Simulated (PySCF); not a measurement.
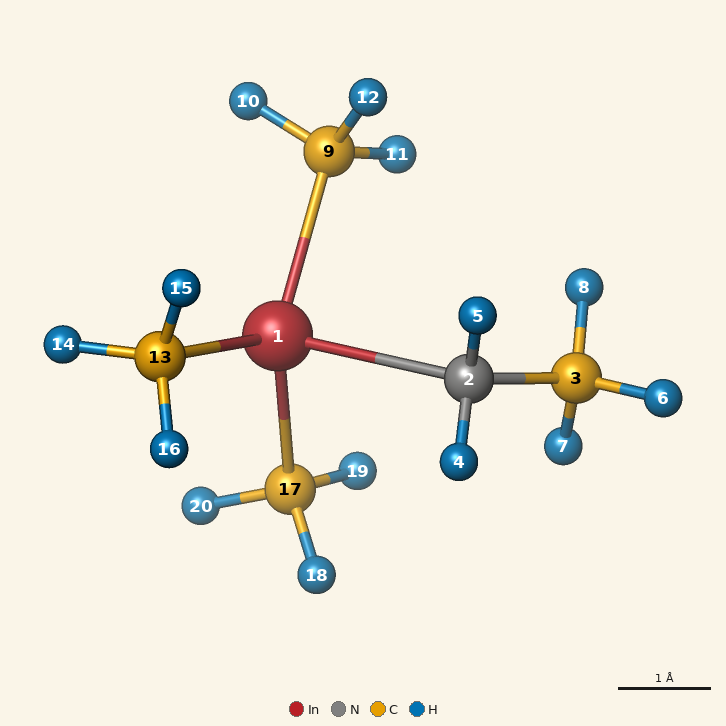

Orthographic view. Depth is shown by fading: the farther an atom, the more it takes the colour of the background. The computed structure is the end point of a PBE0-D3(BJ)/def2-SVP optimisation. No frequency run is at hand to confirm it as a minimum.

Write the connection table.

In1: N2, C9, C13, C17
N2: In1, C3, H4, H5
C3: N2, H6, H7, H8
C9: In1, H10, H11, H12
C13: In1, H14, H15, H16
C17: In1, H18, H19, H20
(terminal hydrogens appear only as neighbours)

The PBE0-D3(BJ)/def2-SVP geometry optimisation behind this (20 atoms in its input) took 99 s of wall time on one thread of Arm Neoverse V2, with a peak memory of 0.69 GiB. The host was shared with other jobs, which can slow a run.
